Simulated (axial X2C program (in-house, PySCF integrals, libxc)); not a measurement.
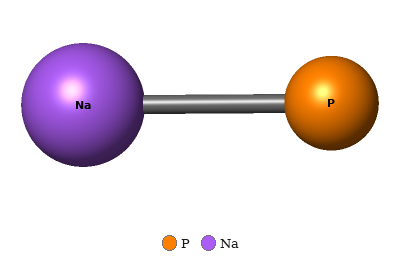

*The molecule at the reference distance of 2.629 Å.*

# Relativistic diatomic calculation for PNa⁻

- system: PNa⁻, single determinant with Ω = 3/2. The distance is the PBE0 minimum at charge −1.
- method: expectation values, HF and Kohn-Sham, two-component X2C with atomic mean-field Coulomb and Gaunt terms, P dyall-av3z, Na dyall-av3z (cores contracted) (axial X2C program (in-house, PySCF integrals, libxc))

**The input**
```
{"zs": [15, 11], "q": -1, "bas": ["dyall-av3z", "dyall-av3z"], "r0": 2.62, "levels": ["PBE0", "HF", "r2SCAN", "B3LYP", "LDA"], "nst": 3}
```

The line is the task of a batch: nuclear charges, charge, bases, the levels to run, a first guess of the distance and further settings. This report covers the levels named above. The log is that of the reference distance.

Hardware: 1 thread of Arm Neoverse V2, 24 GiB of memory available, shared host.

The run was one of a batch that the task file lists, launched with:
```bash
python <driver script> task.json out
```

**The program's output**
```
two-component X2C + atomic mean field  PBE0
basis functions 138  fitting functions 706  grid points 4363
iter        total energy     max residual
   1       -504.350786127     2.13e-01
   2       -504.376463554     2.65e-03
   3       -504.376486989     3.36e-04
   4       -504.376491330     1.45e-04
   5       -504.376492150     1.79e-05
   6       -504.376492162     4.14e-06
   7       -504.376492165     1.97e-06
   8       -504.376492166     4.12e-07
converged
one-electron -771.95182690  Coulomb 272.09391391  exact exchange -9.21252516  xc functional -28.45535360  nuclear repulsion 33.21195884  atomic mean-field constant -0.06265926
```

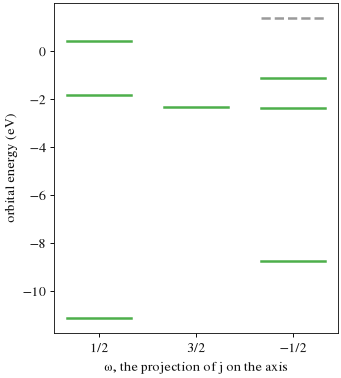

*Orbital energies (PBE0) near the frontier at 2.63 Å, filled (solid) and empty (dashed).*

The highest filled spinor (1/2; 63 % Na s, 27 % Na p) lies at 0.42 eV, the lowest empty one (−1/2; 100 % Na p) at 1.36 eV. A filled level above zero is held only by the finite basis .

**Outcome**

- outcome: LDA not converged
- wall time: 3 s
- peak memory: 0.26 GiB

**Diagnosis**

The SCF did not converge for LDA; the log shown is that of a level that did.
